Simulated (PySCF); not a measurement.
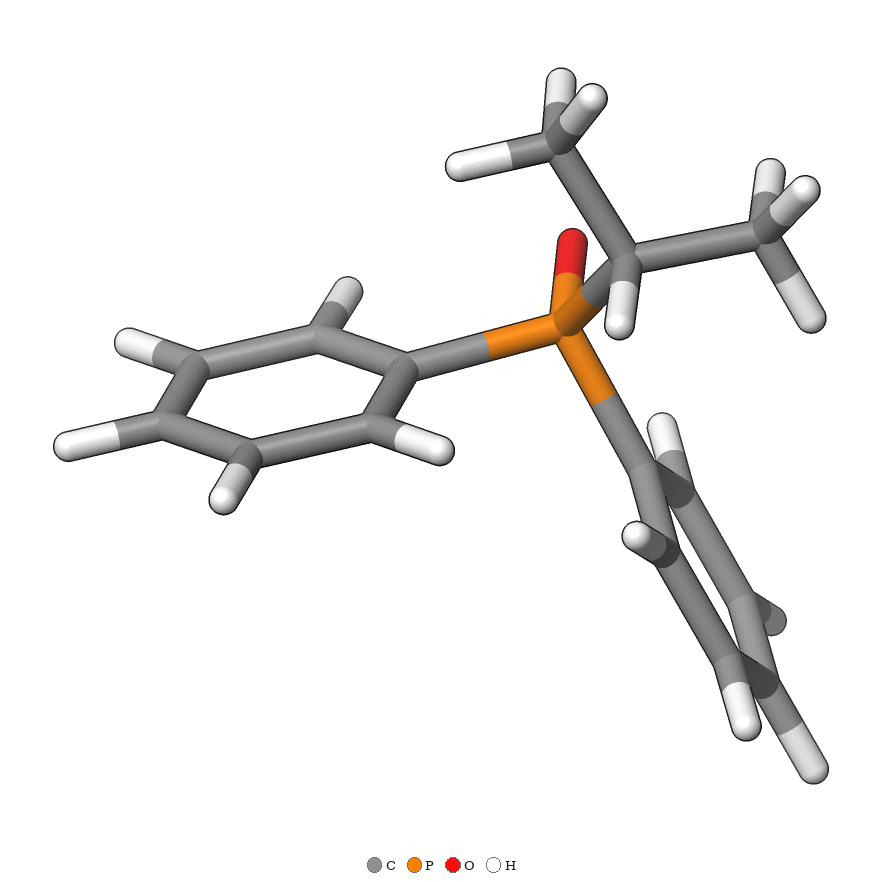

The computed structure is the end point of a GFN2-xTB optimisation. No frequency run is at hand to confirm it as a minimum. Level of theory: KT3/pcSseg-1, gas phase (PySCF 2.14.0).

Q: Estimate the LUMO energy (Kohn–Sham orbital).

A: −1.82 eV.

Q: Give the dipole moment at this level.

A: 3.42 D.

Q: Estimate the HOMO energy (Kohn–Sham orbital).

A: −6.23 eV.

The geometry is semi-empirical. Around P such bond lengths and angles can be off by a tenth of an ångström or more and by several degrees, and values that hang on the shape move with them.

The KT3/pcSseg-1 NMR shielding run behind this (34 atoms in its input) took 39 s (wall time) on one thread of Arm Neoverse V1, with a peak memory of 0.6 GiB. The host was shared with other jobs, which can slow a run.
